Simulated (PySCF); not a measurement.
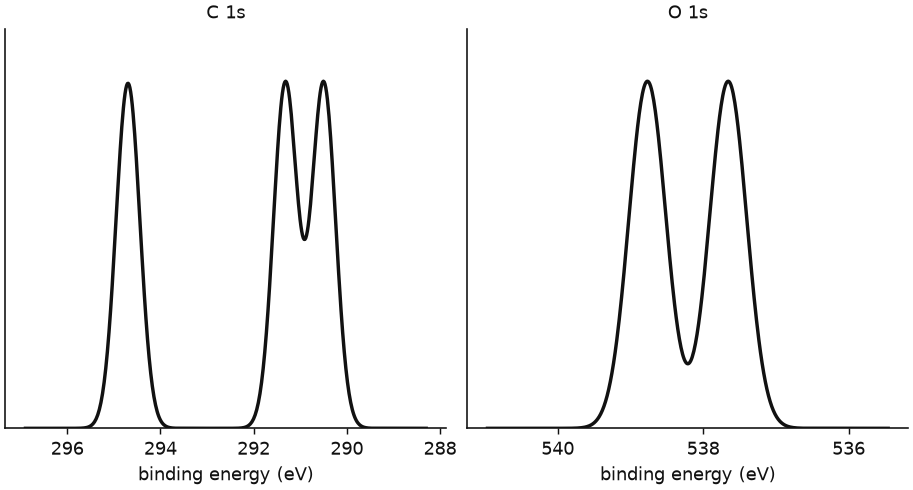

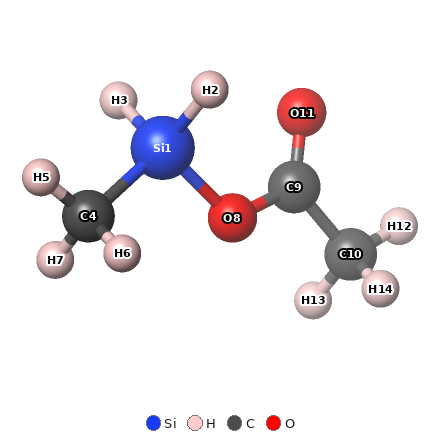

Simulated XPS of C₃H₈O₂Si. Vertical core-electron binding energies by ΔSCF (SCAN, pcX-2 on the ionised atom, pcseg-1 elsewhere, spin-free X2C; PySCF, at a PBE0-D3(BJ)/def2-SVP geometry (no frequency check)), gas phase, against the vacuum level. One atom of each kind was ionised; within a panel, areas follow the number of like atoms, each panel is scaled alone, Gaussians of 0.6 eV full width. Only the regions named are shown.

Question: Assign the components.

Answer:
```tsv
level	atoms	binding energy (eV)
C 1s	C9	294.7
C 1s	C10	291.3
C 1s	C4	290.5
O 1s	O8	538.8
O 1s	O11	537.7
```

Question: How large is the chemical shift across the C 1s region?

Answer: 4.2 eV, from C4 at 290.5 eV to C9 at 294.7 eV.

Caveats: one conformer of a flexible molecule.

Cost: the PySCF run behind this (14 atoms in its input) took 65 s on one thread of Arm Neoverse V1, with a peak memory of 0.6 GiB. The host was shared with other jobs.
